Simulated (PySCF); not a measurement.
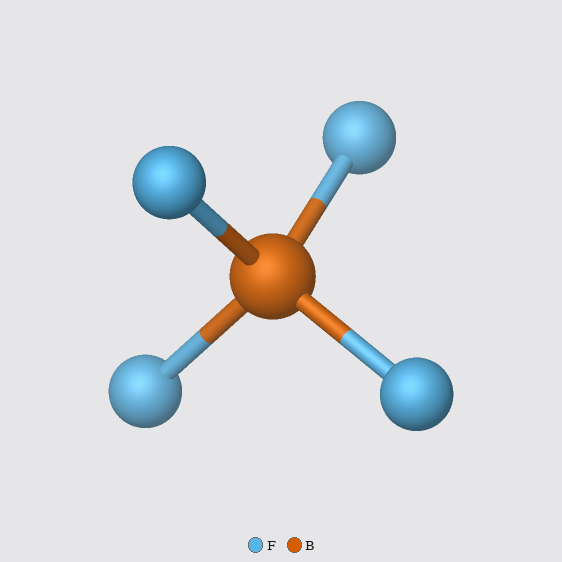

State: charge −1, singlet. The computed structure is the end point of a GFN2-xTB optimisation. No frequency run is at hand to confirm it as a minimum. Properties computed with PBE0/def2-SVPD, gas phase (PySCF 2.14.0).

Question: Estimate the HOMO energy (Kohn–Sham orbital).

Answer: −4.82 eV.

Question: What is the mean static polarisability?

Answer: 23.3 bohr³.

The geometry is semi-empirical. Around B such bond lengths and angles can be off by a tenth of an ångström or more and by several degrees, and values that hang on the shape move with them.

Timing: the TDDFT PBE0/def2-SVPD run behind this (5 atoms in its input) took 6.2 s on one thread (processor not recorded).
